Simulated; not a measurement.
# Structure: Honeycomb SiC monolayer

Honeycomb SiC monolayer; a = 3.091 Å in the plane. Cell and atoms were relaxed with PBE with D3(BJ) dispersion.

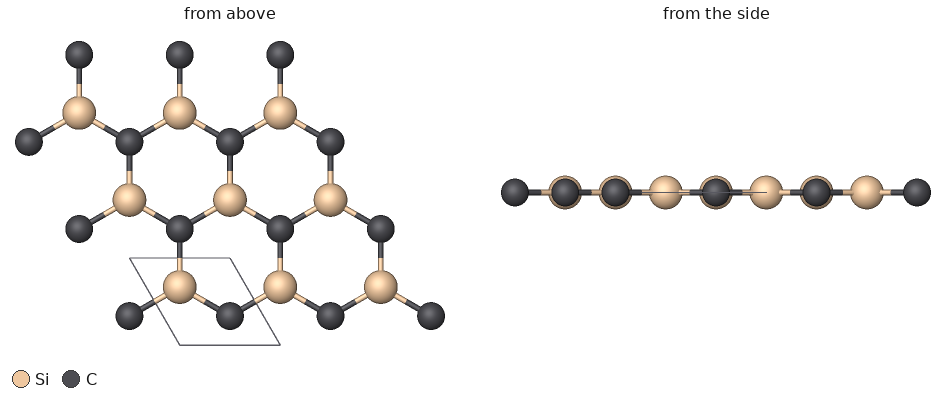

All atoms lie in one plane. Each Si has three C neighbours, 1.78 Å away, in a flat triangle.

Cost of the run (cell relaxation, PBE-D3(BJ), SiC, 2 atoms, k-mesh 12×12×1, cutoff 420 eV): 9.7 s of wall time on 2 threads of Arm Neoverse V1, shared host.
